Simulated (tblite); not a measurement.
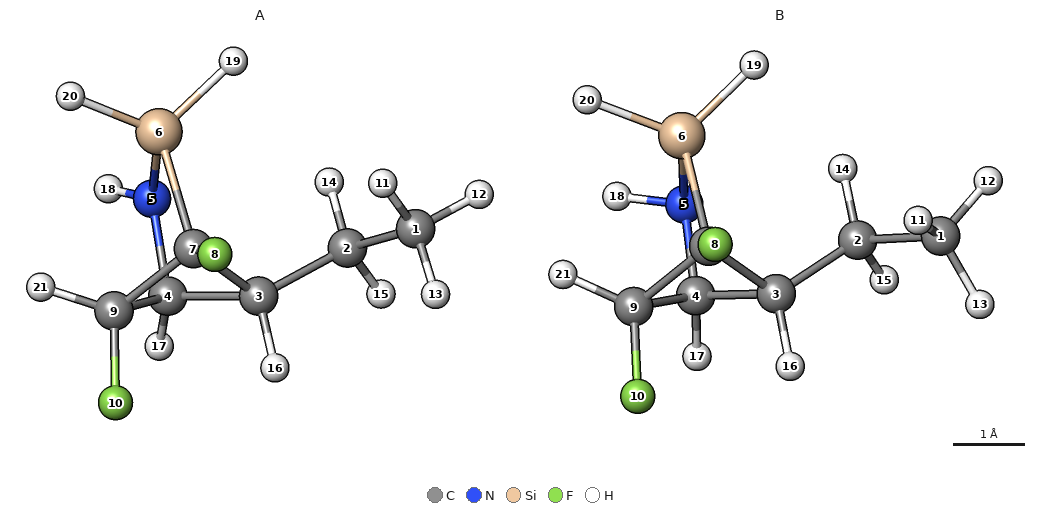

Two geometries of C6H11F2NSi, drawn at one scale. One is the start of a relaxation, the other its converged end. Style: ball-and-stick. Shown face on.

Level of theory: tblite, GFN2-xTB geometry optimisation, gas phase. 

Question: Which geometry has the lower energy?

Answer: Structure A is the relaxed one. The energy falls by 98.9 kJ/mol in 110 geometry steps. The atom that moves furthest after the best rigid fit is H13 (0.72 Å). Largest moves by element: H 0.72 Å, F 0.31 Å, N 0.25 Å, C 0.22 Å, Si 0.09 Å. Some distances before and after: N5–Si6 1.817 → 1.730 Å, C7–F8 1.310 → 1.371 Å, C3–C7 1.491 → 1.539 Å, Si6–C7 1.876 → 1.918 Å. Bond angles that change, for instance: Si6–N5–H18 104.6° → 127.2°, C2–C3–C4 110.8° → 120.6°, F10–C9–H21 115.0° → 106.8°. Among other motions, torsion angles change about C1–C2 by about 20°. Cost: 1 s on 1 thread of Arm Neoverse V1, with other jobs on the host.
